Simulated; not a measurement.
# SrTiSe3: complex band structure

Wanted: the relaxed cell of SrTiSe3, its band edges and its decay constants. It is built by putting Ti for Hf, Se for O in the SrHfO3 structure of space group Imma, with the volume rescaled by atomic radii. The parent structure comes from the Materials Project.

Method: r2SCAN DFT, plane waves, PAW files, in the first sound run; inputs show where later runs differ.

The structure was built from a prototype and need not be the compound's stable phase.

### 1. The starting structure

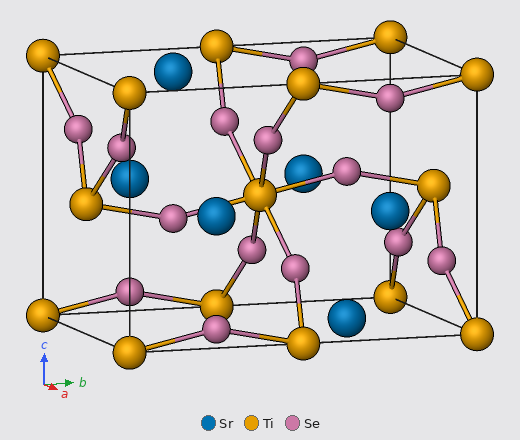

The starting structure, seen slightly off an axis (strontium blue, titanium orange, selenium pink). This picture shows the conventional cell, with its axes. Some periodic images of atoms are drawn too.

Coordinates:

```cif
data_structure
_symmetry_space_group_name_H-M 'P 1'
_symmetry_Int_Tables_number 1
_cell_length_a 6.4126
_cell_length_b 6.4126
_cell_length_c 6.4126
_cell_angle_alpha 119.907
_cell_angle_beta 90.401
_cell_angle_gamma 119.630
_cell_volume 187.11
loop_
_atom_site_label
_atom_site_type_symbol
_atom_site_fract_x
_atom_site_fract_y
_atom_site_fract_z
_atom_site_occupancy
Sr1 Sr 0.24226 0.49226 0.75000 1
Sr2 Sr 0.75774 0.50774 0.25000 1
Ti3 Ti 0.00000 0.00000 0.00000 1
Ti4 Ti 0.50000 0.00000 0.50000 1
Se5 Se 0.78928 0.50000 0.78928 1
Se6 Se 0.21072 0.00000 0.71072 1
Se7 Se 0.21072 0.50000 0.21072 1
Se8 Se 0.78928 0.00000 0.28928 1
Se9 Se 0.67715 0.92715 0.75000 1
Se10 Se 0.32285 0.07285 0.25000 1
```

### 2. Relaxing the new crystal

The substituted atoms don't fit the parent's cell, so cell and atoms relax together. A small smearing keeps the run stable in case the gap closes on the way.

input.yaml

```yaml
crystal:
  lattice:
    - [-3.2108106824, 4.5185042645, 3.2242290955]
    - [3.2108106824, -4.5185042645, 3.2242290955]
    - [3.2108106824, 4.5185042645, -3.2242290955]
  atoms:
    - { symbol: Sr, position: [0.24225548, 0.49225548, 0.75] }
    - { symbol: Sr, position: [0.75774452, 0.50774452, 0.25] }
    - { symbol: Ti, position: [0.0, 0.0, 0.0] }
    - { symbol: Ti, position: [0.5, 0.0, 0.5] }
    - { symbol: Se, position: [0.78928059, 0.5, 0.78928059] }
    - { symbol: Se, position: [0.21071941, 0.0, 0.71071941] }
    - { symbol: Se, position: [0.21071941, 0.5, 0.21071941] }
    - { symbol: Se, position: [0.78928059, 0.0, 0.28928059] }
    - { symbol: Se, position: [0.67715003, 0.92715003, 0.75] }
    - { symbol: Se, position: [0.32284997, 0.07284997, 0.25] }
kpoints:
  mp_grid: { grid: [6, 6, 6] }
scf:
  occupations: { method: gaussian, width: 0.03 }
hamiltonian:
  xc: r2scan
output:
  forces: true
  stress: true
relax:
  f_tol: 0.02
  max_steps: 60
  cell: {}
```

Launch:

```bash
dft run input.yaml --threads 2 --pin off --max-ram 4096MiB --backend cpu --events-out ev --progress --plain --runs-dir out
```

Numbers of over 12 decimals in the logs are rounded to 6 here.

What it wrote:

```text
Engine: dft, aarch64-unknown-linux-gnu
Pseudopotentials: kind: paw
Pseudopotential: Sr, paw, valence charge 10, recommended cutoff 500 eV (meta_gga), Sr.paw
Pseudopotential: Ti, paw, valence charge 12, recommended cutoff 500 eV (meta_gga), Ti.paw
Pseudopotential: Se, paw, valence charge 16, recommended cutoff 500 eV (meta_gga), Se.paw
Functional definition: r2SCAN
  parameter k0 = 0.174
  parameter k1 = 0.065
  parameter a1 = 4.9479
  exchange = r2scan_x(k0 = k0, k1 = k1, a1 = a1)
  correlation = r2scan_c
Crystal: 10 atoms, lattice volume = 187.109 Å³
Basis set: ecut = 500 eV, 4717 PW (Γ), exchange–correlation on 192×192×192 points (64 copies of the dense FFT grid, shifted against one another)
Bands: 84, of which v1, the nominal top of the filled ones, is band 70 counted from 1 (69 counted from 0)
Symmetry: 8 space group operations
Space group: Imma (ITA 74), of the structure as read, at distance tolerance 5.7e-5 Å
k-points: 46 of 216
Non-local potential: Sr, projectors of the file, l = 0: 3, l = 1: 2, l = 2: 2
Non-local potential: Ti, projectors of the file, l = 0: 3, l = 1: 2, l = 2: 3, l = 3: 1
Non-local potential: Se, projectors of the file, l = 0: 2, l = 1: 2, l = 2: 3, l = 3: 1
PAW form: soft (Blöchl's): semilocal exchange-correlation on the pseudo side does not see the compensation charge
PAW frozen core: Sr, regenerated for the run's functional (the file was generated under x = pbe(κ = 0.804, μ = 0.219515), c = pbe(β = 0.066725))
PAW frozen core: Ti, regenerated for the run's functional (the file was generated under x = pbe(κ = 0.804, μ = 0.219515), c = pbe(β = 0.066725))
PAW frozen core: Se, regenerated for the run's functional (the file was generated under x = pbe(κ = 0.804, μ = 0.219515), c = pbe(β = 0.066725))
PAW one-centre angular grid: Sr, 302 points (default); XC on 160 Gauss nodes
PAW one-centre angular grid: Ti, 590 points (default); XC on 160 Gauss nodes
PAW one-centre angular grid: Se, 590 points (default); XC on 160 Gauss nodes
Initial density: superposition of atomic densities (neutral atoms: chi_scale 0, normalization atom), corrected by the library's trained network
Initial wavefunctions: pseudopotential atomic-orbital guess
Functional: x = r2scan, c = r2scan; τ floored in thin density (d = 2e-4 eV/Å³)
SCF iter   1: F=—  HF=-44998.172482 eV  |F-HF|=—  |Δ(HF+E_count)|=         —  Δρ=1.84e-2  dr2=9.52e-1  dr2_τ=1.47e-1  ethr=1.77e-3  ⟨swp⟩=7.4  Hψ=15736  notcnv=0  defer=53
preconditioner: auto → Kerker (q_TF=auto, 2.600 Å⁻¹)  [metal: Δε(μ)=0.023 eV  Ē_g=11.685 eV  σ=0.030 eV  W_gap=0.40  n_scr=58 (ndim 8)  ℏωp=21.0 eV  f_vac=0.000  D(μ)=1.35/eV (n_scr^D=0)]
SCF iter   2: F=—  HF=-44998.422060 eV  |F-HF|=—  |Δ(HF+E_count)|=   2.50e-1  Δρ=4.80e-3  dr2=3.53e-2  dr2_τ=1.90e-2  ethr=6.80e-4  ⟨swp⟩=3.0  Hψ=6805  notcnv=0  defer=297
SCF iter   3: F=—  HF=-44998.428106 eV  |F-HF|=—  |Δ(HF+E_count)|=   6.05e-3  Δρ=2.91e-3  dr2=1.73e-2  dr2_τ=6.42e-4  ethr=2.52e-5  ⟨swp⟩=2.0  Hψ=5570  notcnv=0  defer=297
SCF iter   4: F=—  HF=-44998.429686 eV  |F-HF|=—  |Δ(HF+E_count)|=   1.58e-3  Δρ=7.47e-4  dr2=1.74e-3  dr2_τ=7.66e-5  ethr=1.24e-5  ⟨swp⟩=2.0  Hψ=5107  notcnv=0  defer=297
SCF iter   5: F=—  HF=-44998.429144 eV  |F-HF|=—  |Δ(HF+E_count)|=   5.42e-4  Δρ=3.04e-4  dr2=3.73e-4  dr2_τ=7.74e-6  ethr=1.24e-6  ⟨swp⟩=2.0  Hψ=6658  notcnv=0  defer=297
SCF iter   6: F=—  HF=-44998.429114 eV  |F-HF|=—  |Δ(HF+E_count)|=   3.01e-5  Δρ=1.76e-4  dr2=8.75e-5  dr2_τ=3.57e-6  ethr=2.66e-7  ⟨swp⟩=2.0  Hψ=4822  notcnv=0  defer=297
SCF iter   7: F=—  HF=-44998.428988 eV  |F-HF|=—  |Δ(HF+E_count)|=   1.26e-4  Δρ=9.44e-5  dr2=3.07e-5  dr2_τ=8.50e-7  ethr=6.25e-8  ⟨swp⟩=2.0  Hψ=5246  notcnv=0  defer=297
SCF iter   8: F=—  HF=-44998.428987 eV  |F-HF|=—  |Δ(HF+E_count)|=   1.32e-6  Δρ=4.95e-5  dr2=8.17e-6  dr2_τ=9.33e-8  ethr=2.20e-8  ⟨swp⟩=1.6  Hψ=3664  notcnv=0  defer=297
SCF iter   9: F=—  HF=-44998.428986 eV  |F-HF|=—  |Δ(HF+E_count)|=   7.04e-7  Δρ=6.39e-6  dr2=1.01e-7  dr2_τ=9.98e-9  ethr=5.84e-9  ⟨swp⟩=2.0  Hψ=4339  notcnv=0  defer=297
SCF iter  10: F=-44998.428986 eV  HF=-44998.428986 eV  |F-HF|=2.63e-8  |Δ(HF+E_count)|=   5.18e-8  Δρ=3.73e-6  dr2=4.96e-8  dr2_τ=9.22e-10  ethr=7.14e-11  ⟨swp⟩=4.5  Hψ=12990  notcnv=0
SCF 1 converged in 10 iterations: F = -44998.428986 eV  dr2 = 4.96e-8
  greatest PAW one-centre occupation: 1.002 electrons in one spin orbital (limit 2), on the Ti atom at site 3 (counted from 0), in its partial waves of l = 1
relax step   1: F+E_penalty+E_count = -44998.42898590 eV  Δ(F+E_penalty+E_count) = +0.000e0 eV  max|allowed force component| = 5.607e-1 eV/Å  Δτ_max = 0.0000 Å  P = +34.459 GPa  Ω = 187.109 Å³  (10 SCF iters, dr2 threshold 1.00e-7 eV, accepted)
Crystal: 10 atoms, lattice volume = 212.500 Å³
Basis set: ecut = 500 eV, 5381 PW (Γ), exchange–correlation on 192×192×192 points (64 copies of the dense FFT grid, shifted against one another)
Initial density: handed on by an earlier stage of this run
Initial wavefunctions: those handed on with the density
iter 1 solved again at ethr=1.20e-3 eV; its pass at ethr=3.10e-3 eV (dr2=1.68e0 eV) is discarded
SCF iter   1: F=—  HF=-45001.468196 eV  |F-HF|=—  |Δ(HF+E_count)|=         —  Δρ=1.95e-2  dr2=1.68e0  dr2_τ=7.63e-1  ethr=1.20e-3  ⟨swp⟩=1.8  Hψ=17565  notcnv=0
preconditioner: auto → Resta (q_TF=auto, 2.545 Å⁻¹)  ε∞=4.2  [insulator: Δε(μ)=0.294 eV  Ē_g=11.049 eV  σ=0.030 eV  W_gap=1.00  n_scr=58 (ndim 8)  ℏωp=19.7 eV  f_vac=0.009  D(μ)=0.00/eV (n_scr^D=0)  ε∞_Penn≈4.2]
SCF iter   2: F=—  HF=-45002.376449 eV  |F-HF|=—  |Δ(HF+E_count)|=   9.08e-1  Δρ=1.98e-2  dr2=1.24e0  dr2_τ=9.92e-2  ethr=1.20e-3  ⟨swp⟩=3.7  Hψ=6970  notcnv=0  defer=33
SCF iter   3: F=—  HF=-45002.228727 eV  |F-HF|=—  |Δ(HF+E_count)|=   1.48e-1  Δρ=3.37e-3  dr2=3.82e-2  dr2_τ=5.68e-4  ethr=8.88e-4  ⟨swp⟩=3.0  Hψ=5298  notcnv=0  defer=270
SCF iter   4: F=—  HF=-45002.220836 eV  |F-HF|=—  |Δ(HF+E_count)|=   7.89e-3  Δρ=1.65e-3  dr2=6.58e-3  dr2_τ=3.83e-4  ethr=2.73e-5  ⟨swp⟩=2.6  Hψ=5420  notcnv=0  defer=286
SCF iter   5: F=—  HF=-45002.220475 eV  |F-HF|=—  |Δ(HF+E_count)|=   3.60e-4  Δρ=7.08e-4  dr2=1.14e-3  dr2_τ=4.01e-5  ethr=4.70e-6  ⟨swp⟩=2.0  Hψ=7050  notcnv=0  defer=286
SCF iter   6: F=—  HF=-45002.220552 eV  |F-HF|=—  |Δ(HF+E_count)|=   7.67e-5  Δρ=2.04e-4  dr2=6.46e-5  dr2_τ=5.90e-6  ethr=8.15e-7  ⟨swp⟩=2.0  Hψ=6706  notcnv=0  defer=286
SCF iter   7: F=—  HF=-45002.220462 eV  |F-HF|=—  |Δ(HF+E_count)|=   8.96e-5  Δρ=8.26e-5  dr2=2.29e-5  dr2_τ=7.95e-7  ethr=4.62e-8  ⟨swp⟩=3.0  Hψ=7075  notcnv=0  defer=286
[...]
SCF iter   8: F=-45003.592329 eV  HF=-45003.592329 eV  |F-HF|=1.40e-7  |Δ(HF+E_count)|=   6.77e-8  Δρ=1.11e-5  dr2=2.34e-7  dr2_τ=1.27e-8  ethr=7.14e-10  ⟨swp⟩=5.0  Hψ=16307  notcnv=0
SCF 3 converged in 8 iterations: F = -45003.592329 eV  dr2 = 2.34e-7
  greatest PAW one-centre occupation: 1.000 electrons in one spin orbital (limit 2), on the Se atom at site 6 (counted from 0), in its partial waves of l = 2
relax step   3: F+E_penalty+E_count = -45003.59232911 eV  Δ(F+E_penalty+E_count) = -1.372e0 eV  max|allowed force component| = 1.428e-1 eV/Å  Δτ_max = 0.0630 Å  P = +3.755 GPa  Ω = 235.785 Å³  energy of the carried Pulay correction = -6.733e-3 eV  (8 SCF iters, dr2 threshold 1.00e-6 eV, accepted)
[...]
relax step   4: F+E_penalty+E_count = -45003.73699630 eV  Δ(F+E_penalty+E_count) = -1.447e-1 eV  max|allowed force component| = 7.436e-2 eV/Å  Δτ_max = 0.0318 Å  P = +0.673 GPa  Ω = 245.314 Å³  energy of the carried Pulay correction = -7.876e-3 eV  (7 SCF iters, dr2 threshold 1.00e-6 eV, accepted)
[...]
relax step   5: F+E_penalty+E_count = -45003.74073186 eV  Δ(F+E_penalty+E_count) = -3.736e-3 eV  max|allowed force component| = 1.013e-1 eV/Å  Δτ_max = 0.0283 Å  P = -0.007 GPa  Ω = 247.714 Å³  energy of the carried Pulay correction = -8.156e-3 eV  (7 SCF iters, dr2 threshold 1.00e-6 eV, accepted)
[...]
relax step   6: F+E_penalty+E_count = -45003.74437841 eV  Δ(F+E_penalty+E_count) = -3.647e-3 eV  max|allowed force component| = 3.822e-2 eV/Å  Δτ_max = 0.0162 Å  P = +0.031 GPa  Ω = 247.747 Å³  energy of the carried Pulay correction = -8.160e-3 eV  (6 SCF iters, dr2 threshold 6.42e-7 eV, accepted)
[...]
relax step   7: F+E_penalty+E_count = -45003.74478913 eV  Δ(F+E_penalty+E_count) = -4.107e-4 eV  max|allowed force component| = 6.484e-3 eV/Å  Δτ_max = 0.0055 Å  P = +0.005 GPa  Ω = 247.816 Å³  energy of the carried Pulay correction = -8.168e-3 eV  (6 SCF iters, dr2 threshold 9.13e-8 eV, accepted)
Basis set: ecut = 500 eV, 6285 PW (Γ), exchange–correlation on 216×216×216 points (64 copies of the dense FFT grid, shifted against one another)
Initial wavefunctions: pseudopotential atomic-orbital guess (no wavefunctions were taken with the density)
iter 1 solved again at ethr=6.95e-7 eV; its pass at ethr=3.10e-3 eV (dr2=9.73e-4 eV) is discarded
SCF iter   1: F=—  HF=-45003.727955 eV  |F-HF|=—  |Δ(HF+E_count)|=         —  Δρ=1.24e-3  dr2=1.14e-4  dr2_τ=3.04e-4  ethr=6.95e-7  ⟨swp⟩=3.3  Hψ=26889  notcnv=0
preconditioner: auto → Resta (q_TF=auto, 2.481 Å⁻¹)  ε∞=4.2  [insulator: Δε(μ)=0.143 eV  Ē_g=10.190 eV  σ=0.030 eV  W_gap=1.00  n_scr=58 (ndim 8)  ℏωp=18.3 eV  f_vac=0.016  D(μ)=0.00/eV (n_scr^D=0)  ε∞_Penn≈4.2]
SCF iter   2: F=—  HF=-45003.749983 eV  |F-HF|=—  |Δ(HF+E_count)|=   2.20e-2  Δρ=6.30e-4  dr2=3.76e-5  dr2_τ=3.42e-4  ethr=8.13e-8  ⟨swp⟩=2.0  Hψ=6352  notcnv=0
SCF iter   3: F=—  HF=-45003.756019 eV  |F-HF|=—  |Δ(HF+E_count)|=   6.04e-3  Δρ=1.44e-4  dr2=7.56e-5  dr2_τ=6.07e-6  ethr=2.69e-8  ⟨swp⟩=2.0  Hψ=5614  notcnv=0
SCF iter   4: F=—  HF=-45003.756055 eV  |F-HF|=—  |Δ(HF+E_count)|=   3.67e-5  Δρ=4.15e-5  dr2=1.81e-6  dr2_τ=1.06e-6  ethr=2.69e-8  ⟨swp⟩=2.0  Hψ=5361  notcnv=0
SCF iter   5: F=—  HF=-45003.755997 eV  |F-HF|=—  |Δ(HF+E_count)|=   5.83e-5  Δρ=7.51e-6  dr2=1.35e-7  dr2_τ=1.10e-8  ethr=1.29e-9  ⟨swp⟩=2.0  Hψ=5244  notcnv=0
SCF iter   6: F=—  HF=-45003.755997 eV  |F-HF|=—  |Δ(HF+E_count)|=   5.24e-8  Δρ=1.60e-6  dr2=8.83e-9  dr2_τ=3.99e-10  ethr=9.62e-11  ⟨swp⟩=2.0  Hψ=5612  notcnv=0
SCF iter   7: F=—  HF=-45003.755997 eV  |F-HF|=—  |Δ(HF+E_count)|=   4.21e-9  Δρ=4.63e-7  dr2=8.12e-10  dr2_τ=4.07e-11  ethr=6.31e-12  ⟨swp⟩=2.0  Hψ=6900  notcnv=0
SCF iter   8: F=-45003.755997 eV  HF=-45003.755997 eV  |F-HF|=7.28e-11  |Δ(HF+E_count)|=  4.37e-10  Δρ=1.64e-7  dr2=9.30e-11  dr2_τ=2.53e-12  ethr=1.00e-12  ⟨swp⟩=3.0  Hψ=17214  notcnv=0
SCF 8 converged in 8 iterations: F = -45003.755997 eV  dr2 = 9.30e-11
relax step   8: F+E_penalty+E_count = -45003.75599712 eV  Δ(F+E_penalty+E_count) = -1.121e-2 eV  max|allowed force component| = 5.991e-3 eV/Å  Δτ_max = 0.0000 Å  P = +0.011 GPa  Ω = 247.816 Å³  stress off target by 3.84e-2 GPa  SCF on the basis re-selected at this cell (its energy is not comparable with the rows above)  (8 SCF iters)
basis re-selected at this cell: Δ(F+E_penalty+E_count) = -1.121e-2 eV, ΔP = +0.006 GPa vs the last step (what re-selecting the basis moved, of the pressure what is left beyond the Pulay correction that the steps carried, after the strain that the cell walked since its last selection, with what the two solves' SCF thresholds leave and, on support functions, any second-order correction that the steps lacked; it is no measure of the basis error at this ecutwfc). The dense FFT grid was sized anew with the basis: this SCF ran on 54×54×54 points, the steps before it on 48×48×48, so part of this shift can come from that change (see relax.cell in the input reference). [rest of the remark cut]
SCF converged after 8 iterations
Free energy (F): -45003.755997 eV
Harris-Foulkes:  -45003.755997 eV  (|F-HF|=7.28e-11)
Internal energy: -45003.755996 eV  (E = F + TS)
E sigma→0 (E₀):  -45003.755997 eV
Entropy (-TS):   -0.000001 eV (-0.000 meV/atom)
Fermi energy:    8.705985 eV
--- Per-component energies (eV) ---
  E_band       = -2915.415759
  E_kinetic    = 1751.744226
  E_local      = -18534.855537  (includes V_loc(G=0)·N_el)
  E_nonlocal   = -3163.229909
  E_hartree    = 8708.899202
  E_xc         = -1108.960425
  E_vxc        = -1262.611915  (∫ρ·V_xc dr)
  E_paw        = -19089.180990  (= ΣΔE_a)
  E_vpaw       = 807.878054  (= ΣTr[D̂ρ^β])
  E_aug_tail   = -0.001093  (compensation charges beyond the density's cutoff)
  E_vtau       = 67.861627  (kinetic-family band-sum trace: ∫τ·v_τ [+ j·A + Jᵃ·Aᵃ] dr)
  E_ewald      = -13556.783861
  E_core_change = -11.387609  (= ΣΔE_core)
  E_smearing   = -0.000001  (= −TS)
  E_closure    = -0.000000  (closes the sum)
  Σ components = -45003.755997   (vs F -45003.755997, Δ=0.00e0)
--- Forces (eV/Å), atoms counted from 1 ---
  atom   1  Sr    -0.00000000    -0.00000000     0.00599051
  atom   2  Sr     0.00000000     0.00000000    -0.00599051
  atom   3  Ti     0.00000000     0.00000000     0.00000000
  atom   4  Ti     0.00000000    -0.00000000     0.00000000
  atom   5  Se    -0.00000000     0.00023585    -0.00000000
  atom   6  Se     0.00000000    -0.00023585    -0.00000000
  atom   7  Se     0.00000000    -0.00023585    -0.00000000
  atom   8  Se    -0.00000000     0.00023585    -0.00000000
  atom   9  Se     0.00000000     0.00000000     0.00167762
  atom  10  Se    -0.00000000    -0.00000000    -0.00167762
  max |Σ_I F_I| component: 4.77e-18 eV/Å
--- Stress (GPa, compression-positive) ---
        0.038418       0.000000       0.000000
        0.000000      -0.009171      -0.000000
        0.000000      -0.000000       0.004397
  P = ⅓ Tr σ = 0.0112 GPa (0.112 kbar)
--- Relaxed structure (7 steps of the walk, 7 accepted, 1 SCFs on fresh bases) ---
  F+E_penalty+E_count = -45003.75599712 eV   max|allowed force component| = 5.991e-3 eV/Å   (the final SCF, on the basis selected at the relaxed cell)
  cell:  # Å, volume = 247.8155 Å³
    - [-3.506747, 4.919878, 3.590954]
    - [3.506747, -4.919878, 3.590954]
    - [3.506747, 4.919878, -3.590954]
  atoms:
    - { symbol: Sr, position: [0.236438, 0.486438, 0.75] }
    - { symbol: Sr, position: [0.763562, 0.513562, 0.250000] }
    - { symbol: Ti, position: [1.9160402657435953e-19, 1.2441882755152895e-19, 0] }
    - { symbol: Ti, position: [0.5, 1.24418827551529e-19, 0.5] }
    - { symbol: Se, position: [0.799518, 0.500000, 0.799518] }
    - { symbol: Se, position: [0.200482, 1.1102230246251565e-16, 0.700482] }
    - { symbol: Se, position: [0.200482, 0.500000, 0.200482] }
    - { symbol: Se, position: [0.799518, 2.7755575615628914e-17, 0.299518] }
    - { symbol: Se, position: [0.659697, 0.909697, 0.75] }
    - { symbol: Se, position: [0.340303, 0.090303, 0.250000] }
```

Elapsed: 4.6 min, on 2 threads of Arm Neoverse V2, shared host; peak memory 1.7 GiB.

The steps of the relaxation:

```csv
step,energy less that of the first step (eV),largest force component (eV/Å),pressure (GPa),volume (Å³)
1,0.0000,0.5607,34.46,187.11
2,-3.7915,0.3946,14.65,212.50
3,-5.1633,0.1428,3.76,235.79
4,-5.3080,0.0744,0.67,245.31
5,-5.3117,0.1013,-0.01,247.71
6,-5.3154,0.0382,0.03,247.75
7,-5.3158,0.0065,0.01,247.82
8*,-5.3270,0.0060,0.01,247.82
```

Relaxation steps marked * repeat the geometry before them on a plane-wave basis chosen anew for their cell, so energy and pressure can jump there.

The run keeps the 8 symmetry operations that it works with, so distortions that break them were not tested.

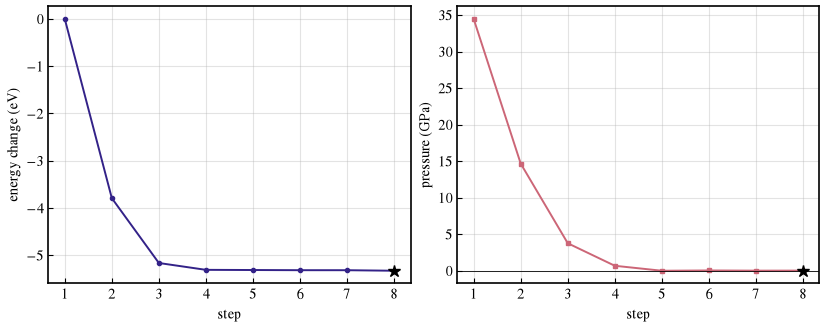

Energy and pressure along the relaxation. Stars mark steps on a basis chosen anew.

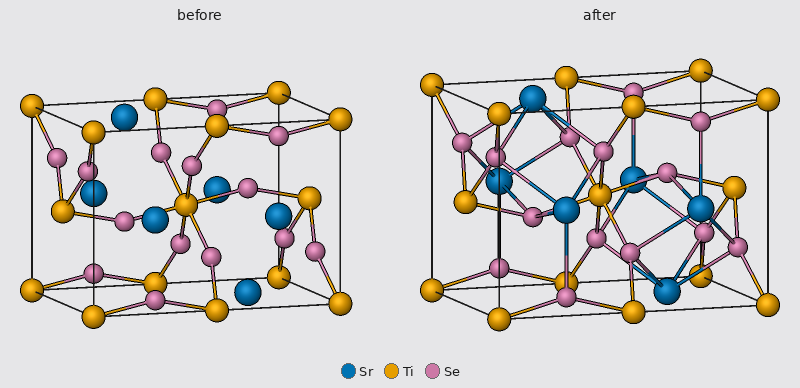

The structure before and after the relaxation, drawn at the same scale.

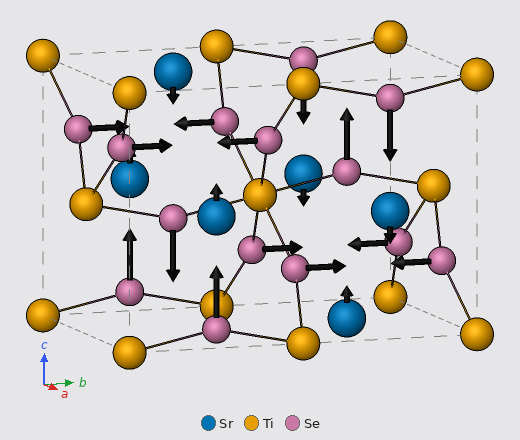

Displacements in the relaxation, exaggerated, measured against the changing cell; the longest in the cell stands for 0.13 Å. Some periodic images of atoms are drawn too.

```
conventional cell, symmetrised  before  after   change
                         a (Å)   6.422  7.013   +9.2 %
                         b (Å)   9.037  9.840   +8.9 %
                         c (Å)   6.448  7.182  +11.4 %
              volume (Å³/atom)   18.71  24.78  +32.4 %
```

The atoms that moved most (Å, as changes of fractional coordinates times the final cell):

```csv
atom,dx,dy,dz,length
Se9,0.000,0.000,-0.125,0.125
Se10,0.000,0.000,0.125,0.125
Se7,0.000,-0.101,0.000,0.101
Se5,0.000,0.101,0.000,0.101
Se8,0.000,0.101,0.000,0.101
Se6,0.000,-0.101,0.000,0.101
Sr2,0.000,0.000,0.042,0.042
Sr1,0.000,0.000,-0.042,0.042
```

Numbers from this step:

| Item | Value |
| --- | --- |
| free energy | -45003.7560 eV |
| Fermi energy | 8.706 eV |
| pressure | 0.01121 GPa |

The largest force component on a free atom ends at 0.0060 eV/Å.

(Continued in part 2 of 3.)

[Logs are printed without paths, hosts, clocks, repeated set-up lines and the standing remarks that a program may print on its own settings, such as how far it seeks lower states.]

[Hosts, paths, dates, database ids (printed as entryN), source tags and the programs' standing remarks are cut or masked in the printed files.]
